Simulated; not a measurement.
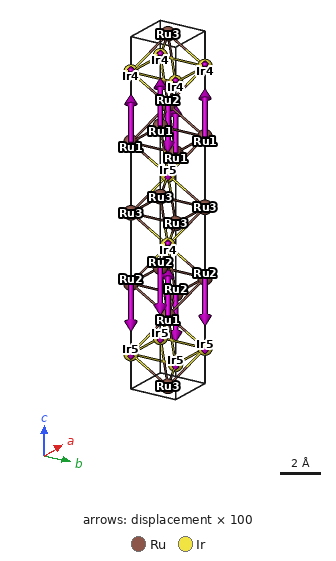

This is a relaxation of solid Ir2Ru3 (a generated structure, set up in I4/mmm) (coarse preliminary run). The starting structure is drawn; purple arrows show the displacements (the part carried along by the change of the cell is left out), magnified 100 times.

Style: ball-and-stick. Shown: the conventional cell (2 times the calculation's cell), from a free direction. Lengths and directions refer to the drawn axes.

Theory: DFT PBE, scalar-relativistic, plane waves, PAW.

The input:
```yaml
crystal:
  lattice:
    - [-1.34320055, 1.34320055, 9.4978622]
    - [1.34320055, -1.34320055, 9.4978622]
    - [1.34320055, 1.34320055, -9.4978622]
  atoms:
    - { symbol: Ru, position: [0.7, 0.7, 0.0] }
    - { symbol: Ru, position: [0.3, 0.3, 0.0] }
    - { symbol: Ru, position: [0.5, 0.5, 0.0] }
    - { symbol: Ir, position: [0.9, 0.9, 0.0] }
    - { symbol: Ir, position: [0.1, 0.1, 0.0] }
basis:
  ecutwfc: 420
kpoints:
  mp_grid: { grid: [8, 8, 8] }
hamiltonian:
  xc: pbe
scf:
  occupations: { method: gaussian, width: 0.1 }
  lower_state_search: "off"
output:
  forces: true
  stress: true
  eigenvalues: true
relax:
  adjacent_minimum: "off"
  f_tol: 0.04
  max_steps: 70
  cell: { stress_tol: 0.4 }
```

Command:
```bash
dft run input.yaml --threads 4 --pin off --max-ram 8192MiB --backend cpu --events-out ev --progress --plain --runs-dir out
```

Question: Describe the change and its energy.

Answer: Over 3 accepted moves (5 points after the start) the energy falls by 61.7 meV per cell of the calculation. Largest force component: 0.51 eV/Å at the start, 0.0049 eV/Å at the end. Pressure: 8.96 GPa at the start and 0.00 GPa at the end. The line search rejected the trial step at point 1 of the run. At 1 point the geometry stayed and the basis and grid were re-selected for the new cell (energy shift of 0.8 meV per cell of the calculation at most each time). The largest moves relative to the cell, 0.026 Å, are those of Ru1 and Ru2. Ru1 goes along +c. By element the largest moves are Ru 0.026 Å, Ir 0.003 Å. Cell: a = b 2.686 → 2.706 Å (+0.7 %), c 18.996 → 19.199 Å (+1.1 %). Volume +2.6 %. Among the contacts that change: Ru1–Ir5 2.686 → 2.732 Å, Ru3–Ir4 2.686 → 2.708 Å, Ru1–Ru1 2.686 → 2.706 Å, Ir4–Ir4 2.686 → 2.706 Å. The space group stays I4/mmm (No. 139).

Run time: the PBE cell relaxation behind this (5 atoms in its input) took 30 s (wall time) on 4 threads of Intel Xeon at 2.5 GHz (Skylake/Cascade Lake), with a peak memory of 0.55 GiB. The host was shared with other jobs. The program was a development build.
